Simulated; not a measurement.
# Simulated STM of Nb(100)-(2x1) missing row

Wanted: filled- and empty-state images of Nb(100)-(2x1) missing row.

Program: an electronic-structure code. Level of theory: plane-wave DFT, PBE, built-in PAW, in the first sound run; inputs show where later runs differ. Results are calculated unless marked as measured.

### 1. The structure

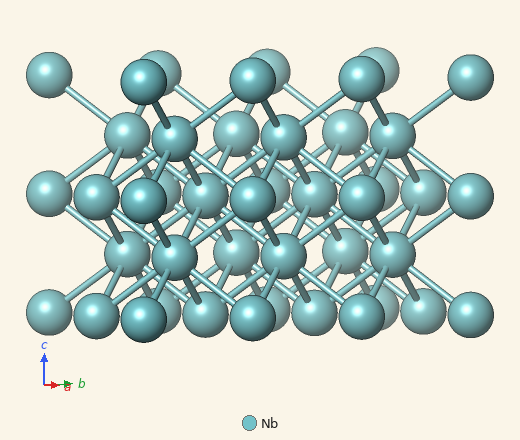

The starting structure, seen from the side, with the c axis up (niobium teal). 1×3×1 cells are drawn. Some periodic images of atoms are drawn too.

The cell holds 9 atoms: 9 Nb. Its edges and angles: a = 6.600 Å, b = 3.300 Å, c = 23.600 Å, α = 90.0°, β = 90.0°, γ = 90.0°. Vacuum lies along c.

### 2. Relaxation

The structure is relaxed first, because levels and dipoles at a surface follow the positions of the outer atoms.

Input file input.yaml:

```yaml
crystal:
  lattice:
    - [6.6, 0.0, 0.0]
    - [0.0, 3.3, 0.0]
    - [0.0, 0.0, 23.6]
  atoms:
    - { symbol: Nb, position: [0.0, 0.0, 0.3601694915] }
    - { symbol: Nb, position: [0.5, 0.0, 0.3601694915] }
    - { symbol: Nb, position: [0.25, 0.5, 0.4300847458] }
    - { symbol: Nb, position: [0.75, 0.5, 0.4300847458] }
    - { symbol: Nb, position: [0.0, 0.0, 0.5] }
    - { symbol: Nb, position: [0.5, 0.0, 0.5] }
    - { symbol: Nb, position: [0.25, 0.5, 0.5699152542] }
    - { symbol: Nb, position: [0.75, 0.5, 0.5699152542] }
    - { symbol: Nb, position: [0.0, 0.0, 0.6398305085] }
kpoints:
  mp_grid: { grid: [4, 8, 1] }
hamiltonian:
  xc: pbe
scf:
  occupations: { method: fermi_dirac, width: 0.1 }
  convergence: { dr2_threshold: 1.0e-08 }
efield:
  axis: 3
  dipole_correction: true
  ramp_position: 0.97
  ramp_width: 0.06
relax:
  f_tol: 0.015
  max_steps: 90
  constraints: [{ sites: [0, 1, 2, 3] }]
output:
  write_potential: true
  write_density: true
  volumetric_format: npy
```

Run with:

```
$ dft run input.yaml --threads 2 --pin off --max-ram 3072MiB --backend cpu --events-out ev --progress --plain --runs-dir out
```

Numbers of over 12 decimals in the logs are rounded to 6 here.

What it wrote:

```text
Engine: dft, aarch64-unknown-linux-gnu
Pseudopotentials: kind: paw
Pseudopotential: Nb, paw, valence charge 13, recommended cutoff 420 eV (normal), Nb.paw
Functional definition: PBE
  parameter kappa = 0.804
  parameter beta = 0.066725
  exchange = pbe_x(kappa = kappa, mu = beta*pi^2/3)
  correlation = pbe_c(beta = beta)
Crystal: 9 atoms, lattice volume = 514.008 Å³
Basis set: ecut = 420 eV, 10107 PW (Γ), exchange–correlation on 90×48×320 points (8 copies of the dense FFT grid, shifted against one another)
Bands: 71, of which v1, the nominal top of the filled ones, is band 59 counted from 1 (58 counted from 0)
Symmetry: 4 space group operations
Space group: Pmm2 (ITA 25), of the structure as read, at distance tolerance 8.0e-5 Å
k-points: 15 of 32
Non-local potential: Nb, projectors of the file, l = 0: 3, l = 1: 2, l = 2: 2, l = 3: 1
PAW form: soft (Blöchl's): semilocal exchange-correlation on the pseudo side does not see the compensation charge
PAW one-centre angular grid: Nb, 590 points (default); XC on 64 Gauss nodes
Initial density: superposition of atomic densities (neutral atoms: chi_scale 0, normalization atom), corrected by the library's trained network
Initial wavefunctions: pseudopotential atomic-orbital guess
Functional: x = pbe(κ = 0.804, μ = 0.219515), c = pbe(β = 0.066725)
SCF iter   1: F=—  HF=-40963.557570 eV  |F-HF|=—  |Δ(HF+E_count)|=         —  Δρ=7.59e-3  dr2=4.88e0  ethr=1.77e-3  p=0.040 e·Å  D=1.40e-2 V/Å  ΔV_dip=-0.33 eV  dr2_dipole=1.29e0  V_vac-E_F(+/−)=3.68/4.01 eV  ⟨swp⟩=9.9  Hψ=5142  notcnv=0
efield: sawtooth ramp at fractional position 0.9700 (set: `efield.ramp_position`, or a place that a band, a saddle search or an elastic batch's reference lends), width 0.0600; the density the first Hamiltonian is built on has a dipole p = 0.040 e·Å; the dipole correction subtracts the counter field D = 1.40e-2 V/Å, which shifts the + side's vacuum level by -0.33 eV against the − side's; the planar-averaged density in the ramp window peaks in size at 2.6e-5 e/Å³
preconditioner: auto → LDOS  [metal: Δε(μ)=0.012 eV  Ē_g=2.883 eV  σ=0.100 eV  W_gap=0.03  n_scr=78 (ndim 8)  ℏωp=11.0 eV  f_vac=0.576  D(μ)=12.52/eV (n_scr^D=72)  β→1.0]
SCF iter   2: F=—  HF=-40963.453634 eV  |F-HF|=—  |Δ(HF+E_count)|=   1.04e-1  Δρ=3.83e-3  dr2=6.75e-1  ethr=1.77e-3  p=0.011 e·Å  D=3.80e-3 V/Å  ΔV_dip=-0.09 eV  dr2_dipole=1.05e-1  V_vac-E_F(+/−)=3.52/3.61 eV  ⟨swp⟩=2.7  Hψ=1339  notcnv=0
SCF iter   3: F=—  HF=-40963.432218 eV  |F-HF|=—  |Δ(HF+E_count)|=   2.14e-2  Δρ=6.57e-4  dr2=1.89e-2  ethr=5.77e-4  p=0.024 e·Å  D=8.46e-3 V/Å  ΔV_dip=-0.20 eV  dr2_dipole=6.24e-3  V_vac-E_F(+/−)=3.52/3.72 eV  ⟨swp⟩=2.0  Hψ=1200  notcnv=0
SCF iter   4: F=—  HF=-40963.433425 eV  |F-HF|=—  |Δ(HF+E_count)|=   1.21e-3  Δρ=1.84e-4  dr2=3.95e-4  ethr=1.61e-5  p=0.025 e·Å  D=8.83e-3 V/Å  ΔV_dip=-0.21 eV  dr2_dipole=1.22e-6  V_vac-E_F(+/−)=3.50/3.71 eV  ⟨swp⟩=1.8  Hψ=1196  notcnv=0
SCF iter   5: F=—  HF=-40963.433493 eV  |F-HF|=—  |Δ(HF+E_count)|=   6.82e-5  Δρ=6.35e-5  dr2=7.77e-5  ethr=3.37e-7  p=0.027 e·Å  D=9.35e-3 V/Å  ΔV_dip=-0.22 eV  dr2_dipole=1.70e-5  V_vac-E_F(+/−)=3.49/3.71 eV  ⟨swp⟩=3.1  Hψ=1567  notcnv=0
SCF iter   6: F=—  HF=-40963.433524 eV  |F-HF|=—  |Δ(HF+E_count)|=   3.10e-5  Δρ=3.37e-5  dr2=2.16e-5  ethr=6.64e-8  p=0.028 e·Å  D=9.69e-3 V/Å  ΔV_dip=-0.23 eV  dr2_dipole=2.29e-6  V_vac-E_F(+/−)=3.49/3.72 eV  ⟨swp⟩=2.0  Hψ=1427  notcnv=0
SCF iter   7: F=—  HF=-40963.433523 eV  |F-HF|=—  |Δ(HF+E_count)|=   1.28e-6  Δρ=8.11e-6  dr2=1.23e-6  ethr=1.84e-8  p=0.028 e·Å  D=9.86e-3 V/Å  ΔV_dip=-0.23 eV  dr2_dipole=1.43e-8  V_vac-E_F(+/−)=3.49/3.72 eV  ⟨swp⟩=2.0  Hψ=1419  notcnv=0
SCF iter   8: F=—  HF=-40963.433505 eV  |F-HF|=—  |Δ(HF+E_count)|=   1.80e-5  Δρ=3.89e-6  dr2=2.33e-7  ethr=1.05e-9  p=0.028 e·Å  D=9.94e-3 V/Å  ΔV_dip=-0.23 eV  dr2_dipole=7.55e-9  V_vac-E_F(+/−)=3.49/3.72 eV  ⟨swp⟩=3.1  Hψ=1779  notcnv=0
SCF iter   9: F=—  HF=-40963.433505 eV  |F-HF|=—  |Δ(HF+E_count)|=   6.70e-8  Δρ=1.17e-6  dr2=1.77e-8  ethr=1.99e-10  p=0.028 e·Å  D=9.97e-3 V/Å  ΔV_dip=-0.24 eV  dr2_dipole=3.48e-9  V_vac-E_F(+/−)=3.49/3.72 eV  ⟨swp⟩=2.1  Hψ=1557  notcnv=0
SCF iter  10: F=-40963.433505 eV  HF=-40963.433505 eV  |F-HF|=8.29e-10  |Δ(HF+E_count)|=   1.13e-8  Δρ=4.39e-7  dr2=1.92e-9  ethr=8.55e-12  p=0.028 e·Å  D=9.97e-3 V/Å  ΔV_dip=-0.24 eV  dr2_dipole=2.13e-10  V_vac-E_F(+/−)=3.49/3.73 eV  ⟨swp⟩=10.3  Hψ=7586  notcnv=0
SCF 1 converged in 10 iterations: F = -40963.433505 eV  dr2 = 1.92e-9
  greatest PAW one-centre occupation: 0.998 electrons in one spin orbital (limit 2), on the Nb atom at site 4 (counted from 0), in its partial waves of l = 0
relax step   1: F+E_penalty+E_count = -40963.43350517 eV  Δ(F+E_penalty+E_count) = +0.000e0 eV  max|allowed force component| = 2.075e0 eV/Å  Δτ_max = 0.0000 Å  (10 SCF iters, accepted)
Initial density: handed on by an earlier stage of this run
Initial wavefunctions: those handed on with the density
iter 1 solved again at ethr=1.64e-3 eV; its pass at ethr=3.10e-3 eV (dr2=1.92e0 eV) is discarded
SCF iter   1: F=—  HF=-40963.934829 eV  |F-HF|=—  |Δ(HF+E_count)|=         —  Δρ=9.48e-3  dr2=2.35e0  ethr=1.64e-3  p=0.028 e·Å  D=9.97e-3 V/Å  ΔV_dip=-0.24 eV  dr2_dipole=4.02e-1  V_vac-E_F(+/−)=3.53/3.76 eV  ⟨swp⟩=1.3  Hψ=3430  notcnv=0
efield: sawtooth ramp at fractional position 0.9700 (set: `efield.ramp_position`, or a place that a band, a saddle search or an elastic batch's reference lends), width 0.0600; the density the first Hamiltonian is built on has a dipole p = 0.028 e·Å; the dipole correction subtracts the counter field D = 9.97e-3 V/Å, which shifts the + side's vacuum level by -0.24 eV against the − side's; the planar-averaged density in the ramp window peaks in size at 8.9e-7 e/Å³
preconditioner: auto → LDOS  [metal: Δε(μ)=0.036 eV  Ē_g=2.906 eV  σ=0.100 eV  W_gap=0.09  n_scr=78 (ndim 8)  ℏωp=11.0 eV  f_vac=0.581  D(μ)=12.63/eV (n_scr^D=72)  β→1.0]
SCF iter   2: F=—  HF=-40963.811345 eV  |F-HF|=—  |Δ(HF+E_count)|=   1.23e-1  Δρ=3.05e-3  dr2=8.34e-2  ethr=1.64e-3  p=0.027 e·Å  D=9.58e-3 V/Å  ΔV_dip=-0.23 eV  dr2_dipole=2.08e-4  V_vac-E_F(+/−)=3.50/3.72 eV  ⟨swp⟩=2.6  Hψ=1489  notcnv=0
SCF iter   3: F=—  HF=-40963.808752 eV  |F-HF|=—  |Δ(HF+E_count)|=   2.59e-3  Δρ=1.40e-3  dr2=3.80e-2  ethr=7.13e-5  p=0.020 e·Å  D=6.91e-3 V/Å  ΔV_dip=-0.16 eV  dr2_dipole=1.19e-3  V_vac-E_F(+/−)=3.57/3.73 eV  ⟨swp⟩=3.0  Hψ=2102  notcnv=0
[...]
SCF iter   8: F=—  HF=-40963.791020 eV  |F-HF|=—  |Δ(HF+E_count)|=   1.99e-5  Δρ=5.99e-6  dr2=5.64e-7  ethr=1.77e-9  p=0.017 e·Å  D=5.99e-3 V/Å  ΔV_dip=-0.14 eV  dr2_dipole=5.69e-8  V_vac-E_F(+/−)=3.58/3.72 eV  ⟨swp⟩=3.1  Hψ=2155  notcnv=0
SCF iter   9: F=—  HF=-40963.791020 eV  |F-HF|=—  |Δ(HF+E_count)|=   9.57e-8  Δρ=1.52e-6  dr2=2.35e-8  ethr=4.82e-10  p=0.017 e·Å  D=5.96e-3 V/Å  ΔV_dip=-0.14 eV  dr2_dipole=9.43e-10  V_vac-E_F(+/−)=3.58/3.72 eV  ⟨swp⟩=2.3  Hψ=1771  notcnv=0
SCF iter  10: F=-40963.791021 eV  HF=-40963.791021 eV  |F-HF|=4.90e-9  |Δ(HF+E_count)|=   2.80e-8  Δρ=5.05e-7  dr2=1.95e-9  ethr=8.55e-12  p=0.017 e·Å  D=5.95e-3 V/Å  ΔV_dip=-0.14 eV  dr2_dipole=1.68e-12  V_vac-E_F(+/−)=3.58/3.72 eV  ⟨swp⟩=10.3  Hψ=7577  notcnv=0
SCF 3 converged in 10 iterations: F = -40963.791021 eV  dr2 = 1.95e-9
relax step   3: F+E_penalty+E_count = -40963.79102053 eV  Δ(F+E_penalty+E_count) = +1.335e-2 eV  max|allowed force component| = 3.765e-1 eV/Å  Δτ_max = 0.1946 Å  (10 SCF iters, rejected (line search))
[...]
relax step   4: F+E_penalty+E_count = -40963.82706272 eV  Δ(F+E_penalty+E_count) = -2.270e-2 eV  max|allowed force component| = 7.799e-2 eV/Å  Δτ_max = 0.0973 Å  (9 SCF iters, accepted)
[...]
relax step   5: F+E_penalty+E_count = -40963.82767368 eV  Δ(F+E_penalty+E_count) = -6.110e-4 eV  max|allowed force component| = 2.803e-2 eV/Å  Δτ_max = 0.0079 Å  (7 SCF iters, accepted)
SCF iter   1: F=—  HF=-40963.827938 eV  |F-HF|=—  |Δ(HF+E_count)|=         —  Δρ=2.89e-4  dr2=1.83e-3  ethr=3.89e-6  p=0.017 e·Å  D=6.10e-3 V/Å  ΔV_dip=-0.14 eV  dr2_dipole=9.08e-5  V_vac-E_F(+/−)=3.57/3.72 eV  ⟨swp⟩=2.0  Hψ=1707  notcnv=0
efield: sawtooth ramp at fractional position 0.9700 (set: `efield.ramp_position`, or a place that a band, a saddle search or an elastic batch's reference lends), width 0.0600; the density the first Hamiltonian is built on has a dipole p = 0.017 e·Å; the dipole correction subtracts the counter field D = 6.10e-3 V/Å, which shifts the + side's vacuum level by -0.14 eV against the − side's; the planar-averaged density in the ramp window peaks in size at 7.0e-7 e/Å³
preconditioner: auto → LDOS  [metal: Δε(μ)=0.020 eV  Ē_g=2.938 eV  σ=0.100 eV  W_gap=0.05  n_scr=78 (ndim 8)  ℏωp=11.0 eV  f_vac=0.584  D(μ)=12.40/eV (n_scr^D=68)  β→1.0]
SCF iter   2: F=—  HF=-40963.827796 eV  |F-HF|=—  |Δ(HF+E_count)|=   1.42e-4  Δρ=9.47e-5  dr2=1.69e-4  ethr=1.56e-6  p=0.017 e·Å  D=6.04e-3 V/Å  ΔV_dip=-0.14 eV  dr2_dipole=3.41e-5  V_vac-E_F(+/−)=3.58/3.72 eV  ⟨swp⟩=2.0  Hψ=1315  notcnv=0
SCF iter   3: F=—  HF=-40963.827806 eV  |F-HF|=—  |Δ(HF+E_count)|=   9.71e-6  Δρ=4.73e-5  dr2=3.95e-5  ethr=1.44e-7  p=0.017 e·Å  D=6.02e-3 V/Å  ΔV_dip=-0.14 eV  dr2_dipole=2.58e-7  V_vac-E_F(+/−)=3.58/3.72 eV  ⟨swp⟩=2.6  Hψ=1723  notcnv=0
SCF iter   4: F=—  HF=-40963.827796 eV  |F-HF|=—  |Δ(HF+E_count)|=   1.02e-5  Δρ=1.37e-5  dr2=3.04e-6  ethr=3.38e-8  p=0.017 e·Å  D=6.01e-3 V/Å  ΔV_dip=-0.14 eV  dr2_dipole=1.20e-7  V_vac-E_F(+/−)=3.58/3.72 eV  ⟨swp⟩=2.2  Hψ=1559  notcnv=0
SCF iter   5: F=—  HF=-40963.827780 eV  |F-HF|=—  |Δ(HF+E_count)|=   1.61e-5  Δρ=3.28e-6  dr2=1.86e-7  ethr=2.60e-9  p=0.017 e·Å  D=6.01e-3 V/Å  ΔV_dip=-0.14 eV  dr2_dipole=4.84e-10  V_vac-E_F(+/−)=3.58/3.72 eV  ⟨swp⟩=2.1  Hψ=1466  notcnv=0
SCF iter   6: F=—  HF=-40963.827780 eV  |F-HF|=—  |Δ(HF+E_count)|=   5.04e-8  Δρ=8.86e-7  dr2=1.29e-8  ethr=1.59e-10  p=0.017 e·Å  D=6.00e-3 V/Å  ΔV_dip=-0.14 eV  dr2_dipole=7.55e-11  V_vac-E_F(+/−)=3.58/3.72 eV  ⟨swp⟩=2.0  Hψ=1405  notcnv=0
SCF iter   7: F=-40963.827780 eV  HF=-40963.827780 eV  |F-HF|=7.28e-11  |Δ(HF+E_count)|=   7.04e-9  Δρ=2.65e-7  dr2=7.85e-10  ethr=8.55e-12  p=0.017 e·Å  D=6.00e-3 V/Å  ΔV_dip=-0.14 eV  dr2_dipole=5.60e-11  V_vac-E_F(+/−)=3.58/3.72 eV  ⟨swp⟩=9.4  Hψ=7110  notcnv=0
SCF 6 converged in 7 iterations: F = -40963.827780 eV  dr2 = 7.85e-10
relax step   6: F+E_penalty+E_count = -40963.82777964 eV  Δ(F+E_penalty+E_count) = -1.060e-4 eV  max|allowed force component| = 1.266e-2 eV/Å  Δτ_max = 0.0055 Å  (7 SCF iters, accepted)
NSCF: frozen V_eff on 15 k-points
the band table was solved once a step of the walk had ended and its energy, with any forces and stress, was formed, with the checks that follow a solve (4895 applications of the Hamiltonian). They found nothing against the state; the energy, forces and stress were not computed again (output.eigenvalues in the input reference)
WARN: The output density's exchange-correlation potential varies sharply where the density is thin. Do not read a vacuum level from v_tot or v_xc, or from such a field of the output density. On a cell that repeats whose density bears no net charge and no dipole along the vacuum's axis use v_es (v_loc + v_h of the components); under efield.dipole_correction with no amplitude use v_es + v_field, which holds any externa [...]
SCF converged after 7 iterations
Free energy (F): -40963.827780 eV
Harris-Foulkes:  -40963.827780 eV  (|F-HF|=7.28e-11)
Internal energy: -40963.420277 eV  (E = F + TS)
E sigma→0 (E₀):  -40963.624028 eV
Entropy (-TS):   -0.407503 eV (-45.278 meV/atom)
Fermi energy:    3.287744 eV
Dipole field:    D = 0.005993 V/Å  (p = 0.017024 e·Å, saw-weighted, corrected)
Work function:   Φ+ = 3.5768 eV   Φ− = 3.7182 eV
Levels:          The Fermi level and band energies are counted from a zero that moves with the ramp; work functions are not
--- Per-component energies (eV) ---
  E_band       = -2330.433745
  E_kinetic    = 3539.407093
  E_local      = -111791.485251  (includes V_loc(G=0)·N_el)
  E_nonlocal   = 1085.470810
  E_hartree    = 53854.991555
  E_xc         = -1570.393065
  E_vxc        = -1903.668705  (∫ρ·V_xc dr)
  E_paw        = -27661.923913  (= ΣΔE_a)
  E_vpaw       = -970.428867  (= ΣTr[D̂ρ^β])
  E_aug_tail   = 0.000060  (compensation charges beyond the density's cutoff)
  E_efield     = 0.000051  (sawtooth field / dipole correction)
  E_vefield    = 0.284456  (∫n·V_field dr)
  E_ewald      = 41580.512383
  E_smearing   = -0.407503  (= −TS)
  E_closure    = 0.000000  (closes the sum)
  Σ components = -40963.827780   (vs F -40963.827780, Δ=0.00e0)
--- Forces (eV/Å), atoms counted from 1 ---
  atom   1  Nb     0.00000000     0.00000000     0.99732527
  atom   2  Nb     0.00000000     0.00000000     1.12284425
  atom   3  Nb     0.11400206     0.00000000    -1.05260751
  atom   4  Nb    -0.11400206     0.00000000    -1.05260751
  atom   5  Nb     0.00000000     0.00000000    -0.00926575
  atom   6  Nb     0.00000000     0.00000000    -0.01265827
  atom   7  Nb    -0.00087128     0.00000000     0.00135009
  atom   8  Nb     0.00087128     0.00000000     0.00135009
  atom   9  Nb     0.00000000     0.00000000     0.00427862
  max |Σ_I F_I| component: 9.28e-6 eV/Å
--- Band table (eV; the first three rows and the last of 15) ---
  k-point 0: bands = [... 55 lower, 3.2506, 3.4008, 3.4589, 3.4648, 3.4752, 3.7162, 3.7512, 3.7681, ... 8 higher]
  k-point 1: bands = [... 55 lower, 3.0955, 3.2763, 3.2977, 3.5057, 3.6754, 3.7835, 3.8012, 4.0037, ... 8 higher]
  k-point 2: bands = [... 55 lower, 2.8075, 2.9848, 2.9891, 3.3326, 3.5808, 3.6289, 3.8248, 3.8777, ... 8 higher]
  k-point 14: bands = [... 55 lower, 2.9072, 3.0654, 3.2415, 3.3677, 3.4132, 3.5891, 3.6237, 4.1246, ... 8 higher]
--- Relaxed structure (6 steps of the walk, 5 accepted, 0 SCFs on fresh bases) ---
  F+E_penalty+E_count = -40963.82777964 eV   max|allowed force component| = 1.266e-2 eV/Å
  atoms:
    - { symbol: Nb, position: [0.0, 0.0, 0.3601694915] }
    - { symbol: Nb, position: [0.5, 0.0, 0.3601694915] }
    - { symbol: Nb, position: [0.25, 0.5, 0.4300847458] }
    - { symbol: Nb, position: [0.750000, 0.5, 0.4300847458] }
    - { symbol: Nb, position: [0.0, 0.0, 0.496961] }
    - { symbol: Nb, position: [0.5, 0.0, 0.499547] }
    - { symbol: Nb, position: [0.242633, 0.5, 0.570424] }
    - { symbol: Nb, position: [0.757367, 0.5, 0.570424] }
    - { symbol: Nb, position: [0.0, 0.0, 0.627487] }
```

Run time: 4.5 min. Hardware: 2 threads of Arm Neoverse N1, shared host; peak memory 0.93 GiB.

Relaxation path:

```tsv
step	energy less that of the first step (eV)	largest force component (eV/Å)
1	0.0000	2.0752
2	-0.3709	0.3604
3	-0.3575	0.3765
4	-0.3936	0.0780
5	-0.3942	0.0280
6	-0.3943	0.0127
```

Relaxation step 3 was tried and not accepted.

Forces are held to the 4 operations that the run works with; a distortion that breaks them can't arise in this run.

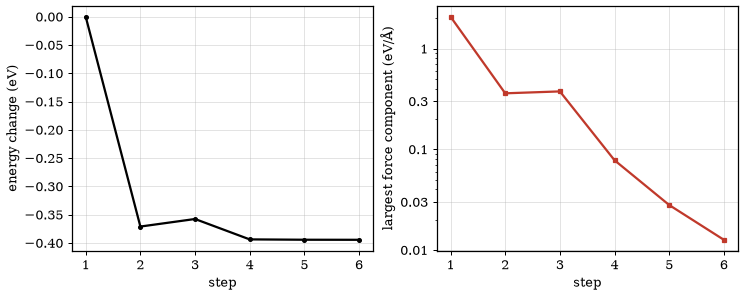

Energy and largest force along the relaxation.

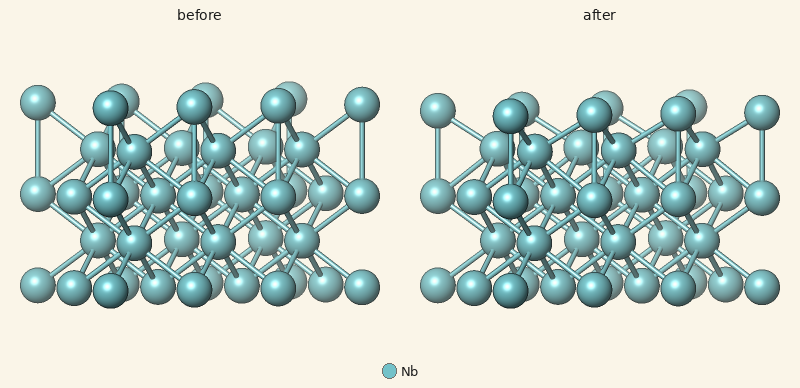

The structure before and after the relaxation, drawn at the same scale.

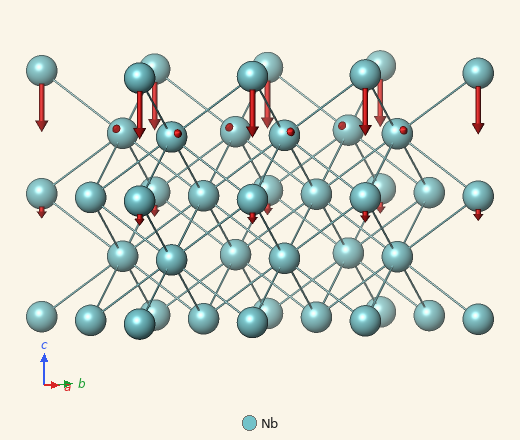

Displacements in the relaxation, exaggerated; the longest in the cell stands for 0.29 Å. 1×3×1 cells are drawn. Some periodic images of atoms are drawn too.

The atoms that moved most (Å):

```tsv
atom	dx	dy	dz	length
Nb9	0.000	0.000	-0.291	0.291
Nb5	0.000	0.000	-0.072	0.072
Nb7	-0.049	0.000	0.012	0.050
Nb8	0.049	0.000	0.012	0.050
Nb6	0.000	0.000	-0.011	0.011
```

Numbers from this step:

```yaml
energy_at_zero_smearing: -40963.6240 eV
work_function_upper_face: 3.577 eV
work_function_lower_face: 3.718 eV
dipole_along_the_normal: 0.01702 e·Å
step_between_the_vacuum_levels: -0.1414 eV
```

The relaxation took 6 steps and lowered the energy by 0.39 eV; the largest force on the free atoms ends at 0.013 eV/Å.

The work function of the upper face is 3.58 eV.

(Continued in part 2 of 3.)

[Logs are printed without paths, hosts, clocks, repeated set-up lines and the standing remarks that a program may print on its own settings, such as how far it seeks lower states.]

[Hosts, paths, dates, database ids (printed as entryN), source tags and the programs' standing remarks are cut or masked in the printed files.]
